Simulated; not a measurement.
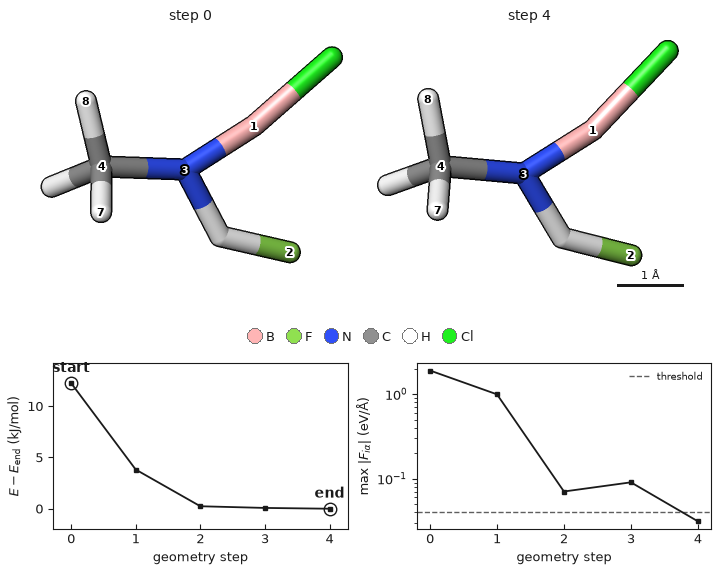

First and last geometry of a constrained relaxation of CH₄BClFN, with the history of the run. Style: stick. Shown at a tilt.

The reaction that was planned forms F2–H5 and breaks B1–F2, N3–H5 (atoms numbered from 1 in input order).

Theory: RKS PBE0-D4/def2-SVP.

Input
```yaml
crystal:
  periodic: [false, false, false]
  atoms:
    - {symbol: B, position_ang: [-1.052100, 0.745200, -0.452100]}
    - {symbol: F, position_ang: [-0.260300, 0.242500, -2.365600]}
    - {symbol: N, position_ang: [-0.027700, 0.022600, -0.086900]}
    - {symbol: C, position_ang: [0.715400, -0.524500, 1.006700]}
    - {symbol: H, position_ang: [0.240100, -0.133900, -1.299100]}
    - {symbol: Cl, position_ang: [-2.372500, 1.670200, -0.649800]}
    - {symbol: H, position_ang: [1.749600, -0.181100, 0.940300]}
    - {symbol: H, position_ang: [0.301300, -0.226900, 1.971300]}
    - {symbol: H, position_ang: [0.706100, -1.614200, 0.935100]}
basis:
  gaussian: {orbitals: def2-SVP}
hamiltonian: {xc: pbe0, dispersion: d4}
relax: {f_tol: 0.04, max_steps: 150, escape_saddle: false, constraints: [{distance: [1, 4]}, {distance: [0, 1]}, {distance: [2, 4]}]}
```

Run as
```bash
dft run in.yaml --threads 4 --pin off --events-out ev --progress --plain --max-ram 9574MiB
```

Q: Read the history and describe the run.

A: It converged. The atom that moves furthest after the best rigid fit is Cl6 (0.12 Å). By element the largest moves are Cl 0.12 Å, F 0.07 Å, B 0.07 Å, H 0.06 Å, N 0.06 Å, C 0.01 Å. Some distances before and after: B1–Cl6 1.624 → 1.692 Å, C4–H7 1.092 → 1.102 Å. Among the angles between lasting bonds that change: N3–B1–Cl6 170.7° → 164.6°, C4–N3–H5 125.6° → 131.4°, B1–N3–H5 88.1° → 84.7°. Over 4 geometry steps the energy falls by 12.3 kJ/mol. Largest force component left free by the constraints: 1.9 eV/Å at the start, 0.031 eV/Å at the end. Cost: 8.5 s on 4 threads of Arm Neoverse V1 (shared host).
